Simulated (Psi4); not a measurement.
# doublet [N2H4]+: levels of theory compared

Aim: a comparison of 3 runs (UBHLYP/cc-pVTZ, UM06-2X/cc-pVTZ, UPBE0/cc-pVTZ) of doublet [N2H4]+. The job is set up through a Python script.

The calculation is run with Psi4 1.11.

1 further run of the same task is left out (set aside as unsound or not needed).

### Step 1. The system as given

The species is [N2H4]+ (6 atoms), meant as a doublet with charge +1. As SMILES of the parent species, `NN`. The shape is that of a PBE0-D4/def2-TZVP optimisation. This is one conformer, not always the lowest. That shape belongs to the parent species and isn't relaxed for this state.

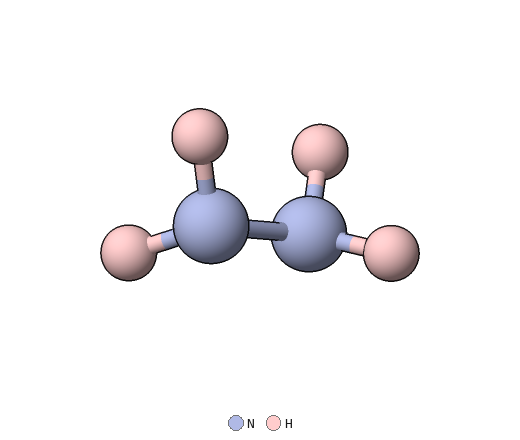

Viewed from a chosen angle; nitrogen light blue, hydrogen pink.

### Step 2. A single-point energy at UBHLYP/cc-pVTZ (run 1)

Input file h4n2.py:

```python
import psi4

psi4.set_memory(1600000000)
psi4.set_num_threads(1)
psi4.set_output_file('h4n2.out', False)

m = psi4.geometry("""
1 2
N
N 1 1.415251
H 1 1.014216 2 112.71858
H 1 1.010615 3 108.27718 2 -119.67977
H 2 1.014209 1 112.72007 4 89.83896
H 2 1.010621 5 108.27939 1 -119.68145
units angstrom
symmetry c1
""")

options = {'reference': 'uks', 'puream': True, 'e_convergence': 1e-09, 'd_convergence': 1e-08, 'scf_type': 'pk', 'dft_radial_points': 99, 'dft_spherical_points': 590, 'maxiter': 200}
psi4.set_options(options)

energy_value, wavefunction = psi4.energy("bhhlyp/cc-pVTZ", return_wfn=True)
print(f'total energy {energy_value:.8f} hartree = {energy_value * 27.211386:.5f} eV')
```

The run is started by

```sh
$ python h4n2.py
```

h4n2.out:

```text
[...]
  Running in c1 symmetry.
[...]
  Nuclear repulsion =   41.833716799114377
[...]
  Multiplicity = 2
[...]
  Nalpha       = 9
  Nbeta        = 8
[...]
    Number of basis functions: 116
[...]
   @UKS iter   1:  -111.42766249232585   -6.86489e-02   2.80452e-03 ADIIS/DIIS
[...]
   @UKS iter  16:  -111.47560054855131   -3.36797e-12   6.31551e-09 DIIS
[...]
   @S^2 Observed:                7.605125790E-01
[...]
    Orbital Energies [Eh]
    ---------------------
    Alpha Occupied:
       1A    -15.175887     2A    -15.175595     3A     -1.434354
       4A     -1.205260     5A     -0.915666     6A     -0.913256
       7A     -0.866012     8A     -0.698072     9A     -0.687281
    Alpha Virtual:
      10A     -0.169027    11A     -0.140506    12A     -0.094577
      13A     -0.082182    14A     -0.028116    15A      0.126595
      16A      0.155262    17A      0.161120    18A      0.198791
      19A      0.211401    20A      0.218504    21A      0.248502
      22A      0.322182    23A      0.342434    24A      0.357528
      25A      0.376276    26A      0.385334    27A      0.435469
[...]
  @UKS Final Energy:  -111.47560054855131
   => Energetics <=
    Nuclear Repulsion Energy =             41.8337167991143772
    One-Electron Energy =                -227.8462174553394277
    Two-Electron Energy =                  82.2924590027642040
    DFT Exchange-Correlation Energy =      -7.7555588950904530
    Empirical Dispersion Energy =           0.0000000000000000
    VV10 Nonlocal Energy =                  0.0000000000000000
    Total Energy =                       -111.4756005485513128
[...]
 Multipole Moments:
 ------------------------------------------------------------------------------------
     Multipole            Electronic (a.u.)      Nuclear  (a.u.)        Total (a.u.)
 ------------------------------------------------------------------------------------
 L = 1.  Multiply by 2.5417464519 to convert [e a0] to [Debye]
 Dipole X            :         -0.0853449            0.2785031            0.1931582
 Dipole Y            :         -0.3197960            1.0438602            0.7240642
 Dipole Z            :         -0.0001748            0.0000113           -0.0001635
 Magnitude           :                                                    0.7493858
[...]
```

On the terminal:

```text
total energy -111.47560055 hartree = -3033.40560 eV
```

Wall time 56 s (1 thread of AMD EPYC 7R43 (Zen 3), shared host); peak memory 0.69 GiB.

### Step 3. Energy and forces at UM06-2X/cc-pVTZ (run 2)

Input file h4n2.xyz:

```xyz
6
H4N2
N     -0.135100    -0.701700     0.195900
N      0.447300     0.583800     0.089900
H     -1.076200    -0.737600    -0.180500
H      0.438700    -1.352200    -0.322700
H      0.103900     1.104700    -0.709700
H      0.221500     1.102900     0.927100
```

Input file calc.py:

```python
import psi4

psi4.set_memory('1600 MB')
psi4.set_num_threads(1)
psi4.set_output_file('psi4.out', False)

with open('h4n2.xyz') as f:
    atoms = ''.join(f.readlines()[2:])
mol = psi4.geometry('1 2\n' + atoms + 'symmetry c1\nno_reorient\nno_com')

options = {'reference': 'uks', 'puream': True, 'e_convergence': 1e-09, 'd_convergence': 1e-08, 'scf_type': 'pk', 'dft_radial_points': 99, 'dft_spherical_points': 590, 'maxiter': 200}
psi4.set_options(options)

E, wfn = psi4.gradient('m06-2x/cc-pVTZ', return_wfn=True)
psi4.oeprop(wfn, 'MAYER_INDICES', 'MULLIKEN_CHARGES', 'QUADRUPOLE')
print('gradient / Eh bohr^-1')
print(E.np.round(6))
print(f'energy = {wfn.energy():.10f} Eh')
for k, v in sorted(psi4.core.scalar_variables().items()):
    print(f'{k:45s} {v:18.10f}')
```

The run is started by

```sh
$ python calc.py
```

psi4.out (excerpt; [...] marks lines left out):

```text
[...]
  Running in c1 symmetry.
[...]
  Nuclear repulsion =   41.833711016275608
[...]
  Multiplicity = 2
[...]
  Nalpha       = 9
  Nbeta        = 8
[...]
    Number of basis functions: 116
[...]
   @UKS iter   1:  -111.43810672106730   -1.92165e-02   2.89164e-03 ADIIS/DIIS
[...]
   @UKS iter  15:  -111.48528127985283   -1.36424e-11   5.20184e-09 DIIS
[...]
   @S^2 Observed:                7.548509659E-01
[...]
  @UKS Final Energy:  -111.48528127985283
   => Energetics <=
    Nuclear Repulsion Energy =             41.8337110162756076
    One-Electron Energy =                -227.7939541130365342
    Two-Electron Energy =                  81.6646254321035485
    DFT Exchange-Correlation Energy =      -7.1896636151954381
    Empirical Dispersion Energy =           0.0000000000000000
    VV10 Nonlocal Energy =                  0.0000000000000000
    Total Energy =                       -111.4852812798528277
[...]
  -Total Gradient:
     Atom            X                  Y                   Z
    ------   -----------------  -----------------  -----------------
       1       -0.010485268618    -0.036787912579     0.022290840242
       2        0.034545385418     0.027710087147    -0.000285169755
       3        0.006331283015    -0.003338433183     0.014826386724
       4       -0.016587974875     0.027044738728    -0.019866383907
       5        0.015038846956    -0.004738592511     0.004746275085
       6       -0.028842915790    -0.009892593932    -0.021715691235
[...]
 Multipole Moments:
 ------------------------------------------------------------------------------------
     Multipole            Electronic (a.u.)      Nuclear  (a.u.)        Total (a.u.)
 ------------------------------------------------------------------------------------
 L = 1.  Multiply by 2.5417464519 to convert [e a0] to [Debye]
[...]
  Mulliken Charges: (a.u.)
   Center  Symbol    Alpha    Beta     Spin     Total
       1     N     3.75743  3.26003  0.49739 -0.01746
       2     N     3.75749  3.25987  0.49762 -0.01736
       3     H     0.36814  0.38713 -0.01899  0.24472
       4     H     0.37441  0.35291  0.02150  0.27268
       5     H     0.36813  0.38714 -0.01901  0.24473
       6     H     0.37439  0.35291  0.02148  0.27269
   Total alpha =  9.00000, Total beta =  8.00000, Total charge =  1.00000
  Mayer Bond Indices:
[...]
```

The script printed:

```text
gradient / Eh bohr^-1
[[-0.010485 -0.036788  0.022291]
 [ 0.034545  0.02771  -0.000285]
 [ 0.006331 -0.003338  0.014826]
 [-0.016588  0.027045 -0.019866]
 [ 0.015039 -0.004739  0.004746]
 [-0.028843 -0.009893 -0.021716]]
energy = -111.4852812799 Eh
CURRENT ENERGY                                   -111.4852812799
CURRENT REFERENCE ENERGY                         -111.4852812799
DD SOLVATION ENERGY                                 0.0000000000
DFT FUNCTIONAL TOTAL ENERGY                      -111.4852812799
DFT TOTAL ENERGY                                 -111.4852812799
DFT VV10 ENERGY                                     0.0000000000
DFT XC ENERGY                                      -7.1896636152
GRID ELECTRONS ALPHA                                9.0000001702
GRID ELECTRONS BETA                                 8.0000001566
GRID ELECTRONS TOTAL                               17.0000003268
NUCLEAR REPULSION ENERGY                           41.8337110163
ONE-ELECTRON ENERGY                              -227.7939541130
PCM POLARIZATION ENERGY                             0.0000000000
PE ENERGY                                           0.0000000000
SCF ITERATION ENERGY                             -111.4852812799
SCF ITERATIONS                                     15.0000000000
SCF TOTAL ENERGY                                 -111.4852812799
TWO-ELECTRON ENERGY                                81.6646254321
XC GRID RADIAL POINTS                              99.0000000000
XC GRID SPHERICAL POINTS                          590.0000000000
XC GRID TOTAL POINTS                           335986.0000000000
```

It took 2.7 min on 1 thread of AMD EPYC 7R43 (Zen 3), shared host; peak memory 0.71 GiB.

### Step 4. Energy and forces at UPBE0/cc-pVTZ (run 3)

Input file job.py:

```python
import psi4

psi4.set_memory(1600000000)
psi4.set_num_threads(1)
psi4.core.set_output_file('h4n2.out', False)

m = psi4.geometry("""
1 2
N     -0.25530200    -1.32602082     0.37019735
N      0.84527450     1.10322211     0.16988638
H     -2.03372326    -1.39386199    -0.34109557
H      0.82902285    -2.55528767    -0.60981462
H      0.19634254     2.08758045    -1.34113863
H      0.41857434     2.08417894     1.75196509
units au
symmetry c1
""")

psi4.set_options({
    'basis': 'cc-pVTZ',
    'reference': 'uks',
    'puream': True,
    'e_convergence': 1e-09,
    'd_convergence': 1e-08,
    'scf_type': 'pk',
    'dft_radial_points': 99,
    'dft_spherical_points': 590,
    'maxiter': 200,
})

energy_value, wavefunction = psi4.gradient("PBE0", return_wfn=True)
psi4.oeprop(wavefunction, "DIPOLE", "MULLIKEN_CHARGES", "QUADRUPOLE")
print('gradient / Eh bohr^-1')
print(energy_value.np.round(6))
print(f'energy = {wavefunction.energy():.10f} Eh')
```

The run is started by

```sh
$ python job.py
```

h4n2.out (excerpt; [...] marks lines left out):

```text
[...]
  Running in c1 symmetry.
[...]
  Nuclear repulsion =   41.833711011108598
[...]
  Multiplicity = 2
[...]
  Nalpha       = 9
  Nbeta        = 8
[...]
    Number of basis functions: 116
[...]
   @UKS iter   1:  -111.35577015208196    1.61204e-03   3.48954e-03 DIIS/ADIIS
[...]
   @UKS iter  14:  -111.41982286779675   -6.59284e-10   9.55918e-09 DIIS
[...]
   @S^2 Observed:                7.553599764E-01
[...]
  @UKS Final Energy:  -111.41982286779675
   => Energetics <=
    Nuclear Repulsion Energy =             41.8337110111085977
    One-Electron Energy =                -227.8536292255499518
    Two-Electron Energy =                  85.8700585207553360
    DFT Exchange-Correlation Energy =     -11.2699631741107229
    Empirical Dispersion Energy =           0.0000000000000000
    VV10 Nonlocal Energy =                  0.0000000000000000
    Total Energy =                       -111.4198228677967535
[...]
  -Total Gradient:
     Atom            X                  Y                   Z
    ------   -----------------  -----------------  -----------------
       1       -0.010289893160    -0.033126776806     0.022362155853
       2        0.033220208927     0.024477880819    -0.001391709957
       3        0.005485784714    -0.003418476266     0.014747572629
       4       -0.014873787651     0.025263996308    -0.020274863084
       5        0.014984339079    -0.004318260383     0.004005001668
       6       -0.028526654332    -0.008878325502    -0.019448176174
[...]
 Multipole Moments:
 ------------------------------------------------------------------------------------
     Multipole            Electronic (a.u.)      Nuclear  (a.u.)        Total (a.u.)
 ------------------------------------------------------------------------------------
 L = 1.  Multiply by 2.5417464519 to convert [e a0] to [Debye]
[...]
  Mulliken Charges: (a.u.)
   Center  Symbol    Alpha    Beta     Spin     Total
       1     N     3.71781  3.23748  0.48033  0.04472
       2     N     3.71788  3.23730  0.48058  0.04482
       3     H     0.38841  0.39523 -0.00682  0.21636
       4     H     0.39375  0.36738  0.02637  0.23886
       5     H     0.38840  0.39523 -0.00683  0.21636
       6     H     0.39374  0.36738  0.02636  0.23888
   Total alpha =  9.00000, Total beta =  8.00000, Total charge =  1.00000
```

Standard output:

```text
gradient / Eh bohr^-1
[[-0.01029  -0.033127  0.022362]
 [ 0.03322   0.024478 -0.001392]
 [ 0.005486 -0.003418  0.014748]
 [-0.014874  0.025264 -0.020275]
 [ 0.014984 -0.004318  0.004005]
 [-0.028527 -0.008878 -0.019448]]
energy = -111.4198228678 Eh
```

Wall time 57 s (1 thread of AMD EPYC 7R43 (Zen 3), shared host); peak memory 0.69 GiB.

### Step 5. The series

```tsv
run	level	task	energy (Eh)	HOMO energy (eV)	LUMO energy (eV)	⟨S²⟩	wall time
1	UBHLYP/cc-pVTZ	energy	-111.475601	-16.31	-11.41	0.761	56 s
2	UM06-2X/cc-pVTZ	gradient	-111.485281	-16.71	-11.81	0.755	2.7 min
3	UPBE0/cc-pVTZ	gradient	-111.419823	-15.26	-12.71	0.755	57 s
```

### Step 6. Summary of results

| quantity | value |
| --- | --- |
| run 3: total energy | -111.41982 Eh |
| run 3: HOMO energy (highest over α and β) | -15.26 eV |
| run 3: LUMO energy (lowest over α and β) | -12.71 eV |
| run 3: ⟨S²⟩ | 0.755 |
| run 3: largest force on an atom | 2.123 eV/Å |

In words: Totals of different functionals can't be ranked against each other. All runs together took 4.6 min, the longest 2.7 min.
